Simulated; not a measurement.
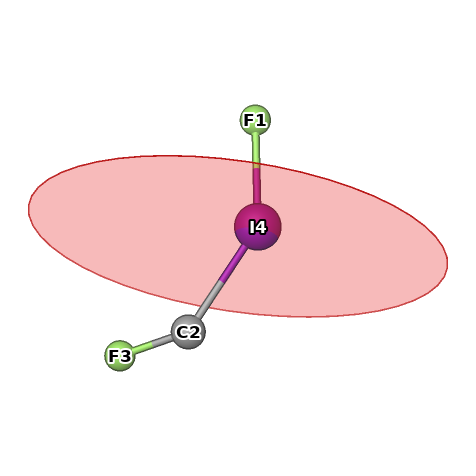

A disc through the centre of mass is drawn in. Depth is shown by fading: the farther an atom, the more it takes the colour of the background. State: charge +1, singlet. Computed geometry: PBE0-D4/def2-TZVP optimisation. No frequency run is at hand to confirm it as a minimum.

Is the plane of the disc a mirror plane of the structure?

No. The point group is Cs, with 1 mirror plane, and this plane isn't one of its mirror planes.

Run time: the PBE0-D4/def2-TZVP run behind this (4 atoms in its input) took 21 s of wall time on 2 threads of Intel Xeon Platinum 8259CL. The host was shared, so the time is rough. The program was a development build.
